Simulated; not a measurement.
# Vibrational modes of VSe₂

A single layer of VSe₂ with a hexagonal cell, 3.2 Å from its lowest to its highest nuclei. Drawn is one of the zone-centre modes. The arrows give direction and relative size of each atom's displacement. Modes computed with PBEsol by linear response (a plane-wave cutoff of 420 eV and 18 × 18 × 1 k-points).

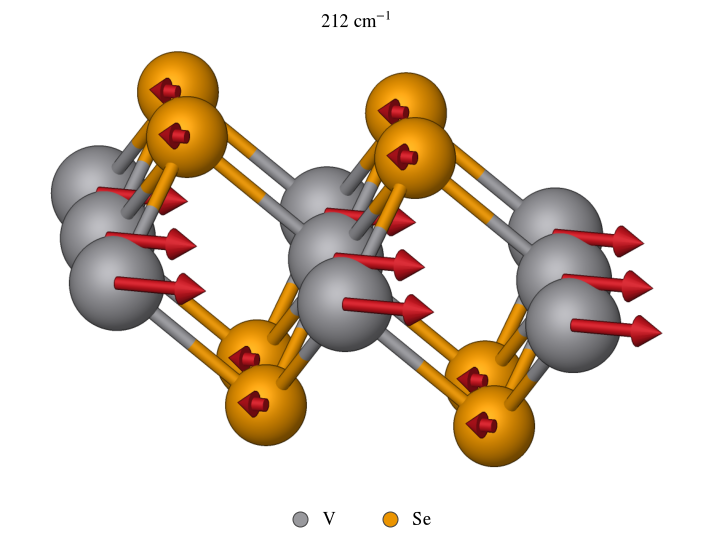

The mode at 212 cm⁻¹ is twofold, so the motion can also point elsewhere; in it V has 76 % of the kinetic energy.

The run is spin-polarised and ferromagnetic; other magnetic orders weren't compared here.

The run (DFPT phonons, PBEsol, spin-polarised, VSe2, 3 atoms, k-mesh 18×18×1, cutoff 420 eV) took 1.9 min on 8 threads of Arm Neoverse V2, shared host.
